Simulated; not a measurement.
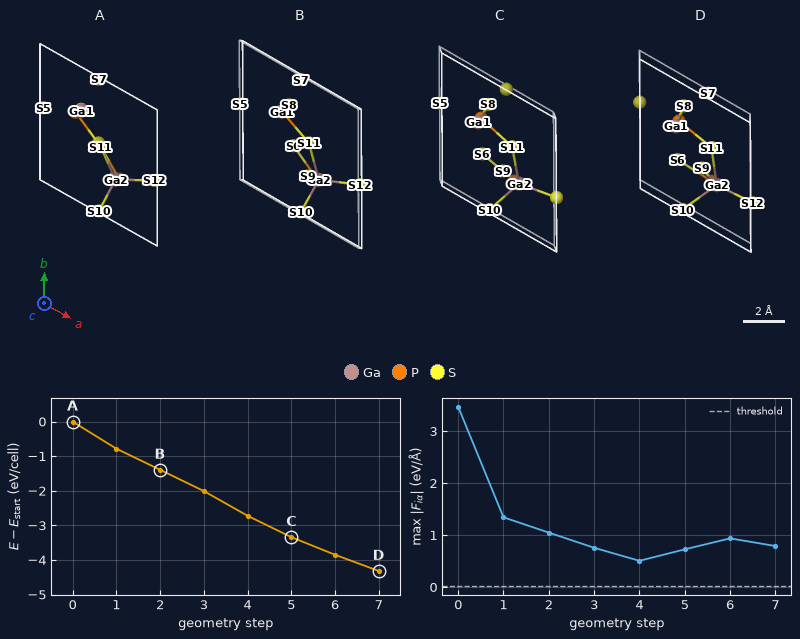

Frames of a relaxation of crystalline GaPS₄ (a generated structure, set up in P1) (coarse preliminary run), marked on the history of the run. A ball-and-stick model of the cell of the calculation, seen along the c axis.

Theory: DFT PBE, scalar-relativistic, plane waves, PAW.

Input
```yaml
crystal:
  lattice:
    - [6.6327825756, 0.0114782784, 0.0632987398]
    - [-3.3064508071, 5.8230642019, -0.0288990887]
    - [0.1166849815, 0.005854184, 12.3856559952]
  atoms:
    - { symbol: Ga, position: [0.3529538742, 0.6784593502, 0.9116825245] }
    - { symbol: Ga, position: [0.6436908908, 0.31379204, 0.4222150342] }
    - { symbol: P, position: [0.6784810342, 0.3335083978, 0.0701859073] }
    - { symbol: P, position: [0.3048458914, 0.6433507389, 0.5522624175] }
    - { symbol: S, position: [0.0302375053, 0.543256493, 0.0407944212] }
    - { symbol: S, position: [0.4988577283, 0.5139003369, 0.0305698339] }
    - { symbol: S, position: [0.5068410747, 0.9836279503, 0.0514121207] }
    - { symbol: S, position: [0.3513586407, 0.6883565335, 0.7290349517] }
    - { symbol: S, position: [0.634189662, 0.3197307118, 0.2238342593] }
    - { symbol: S, position: [0.5042745143, 0.0160298107, 0.5345260124] }
    - { symbol: S, position: [0.5173365417, 0.4953224188, 0.5365775965] }
    - { symbol: S, position: [0.9769326425, 0.470665218, 0.5340771407] }
basis:
  ecutwfc: 420
kpoints:
  mp_grid: { grid: [6, 6, 2] }
hamiltonian:
  xc: pbe
scf:
  occupations: { method: gaussian, width: 0.2 }
  lower_state_search: "off"
output:
  forces: true
  stress: true
  eigenvalues: true
relax:
  adjacent_minimum: "off"
  f_tol: 0.025
  max_steps: 60
  cell: { stress_tol: 0.25 }
```

Launched with:
```bash
dft run input.yaml --threads 1 --pin off --max-ram 2560MiB --backend cpu --events-out ev --progress --plain --runs-dir out
```

Question: Describe the path.

Answer: The run was cut off at its time limit before the relaxation converged, so the last structure is only a point on the way. Over 7 geometry steps the energy falls by 4.316 eV per cell of the calculation. The largest force component goes from 3.5 to 0.79 eV/Å. Pressure: 1.25 GPa at the start and −1.25 GPa at the end. The largest move relative to the cell is that of S6, 1.14 Å roughly along [−1 −1 0]. Largest moves by element: S 1.14 Å, P 0.31 Å, Ga 0.30 Å. Cell: a 6.633 → 6.284 Å (−5.3 %), b 6.696 → 6.375 Å (−4.8 %), c 12.386 → 11.380 Å (−8.1 %), α 90.5° → 94.8°, β 88.9° → 86.6°, γ 119.5° → 120.2°. Volume −18.0 %. Among the contacts that change: S7–S9 2.908 → 3.494 Å, P3–S9 1.916 → 2.136 Å, Ga2–S9 2.460 → 2.278 Å, Ga2–S10 2.225 → 2.375 Å. Bond angles that change, for instance: Ga2–S9–P3 170.5° → 128.9°, Ga1–S8–P4 171.2° → 130.9°, S7–Ga1–S8 132.8° → 99.4°. The space group stays P1 (No. 1). The run took 9.6 min on 1 thread of Intel(R) Xeon(R) Platinum 8488C (Sapphire Rapids), with other jobs on the host, peak memory 1.2 GiB. From step 0 to 2: S9 moves most (0.40 Å), volume +2.0 %, energy −1.392 eV per cell of the calculation. From step 2 to 5: S6 moves most (0.55 Å), volume −11.5 %, energy −1.946 eV per cell of the calculation. From step 5 to 7: S6 moves most (0.36 Å), volume −9.3 %, energy −0.978 eV per cell of the calculation.

```json
{"step": "0", "E − E(0), meV/atom": "0.00", "largest force component, eV/Å": "3.4717", "pressure, GPa": "1.25", "volume, Å³/atom": "39.900"}
{"step": "1", "E − E(0), meV/atom": "-65.08", "largest force component, eV/Å": "1.3438", "pressure, GPa": "-0.10", "volume, Å³/atom": "40.746"}
{"step": "2", "E − E(0), meV/atom": "-115.96", "largest force component, eV/Å": "1.0498", "pressure, GPa": "-0.84", "volume, Å³/atom": "40.707"}
{"step": "3", "E − E(0), meV/atom": "-167.15", "largest force component, eV/Å": "0.7578", "pressure, GPa": "-1.62", "volume, Å³/atom": "40.112"}
{"step": "4", "E − E(0), meV/atom": "-226.70", "largest force component, eV/Å": "0.5072", "pressure, GPa": "-1.77", "volume, Å³/atom": "38.105"}
{"step": "5", "E − E(0), meV/atom": "-278.14", "largest force component, eV/Å": "0.7275", "pressure, GPa": "-1.75", "volume, Å³/atom": "36.046"}
{"step": "6", "E − E(0), meV/atom": "-320.66", "largest force component, eV/Å": "0.9388", "pressure, GPa": "-1.55", "volume, Å³/atom": "34.253"}
{"step": "7", "E − E(0), meV/atom": "-359.67", "largest force component, eV/Å": "0.7918", "pressure, GPa": "-1.25", "volume, Å³/atom": "32.700"}
```
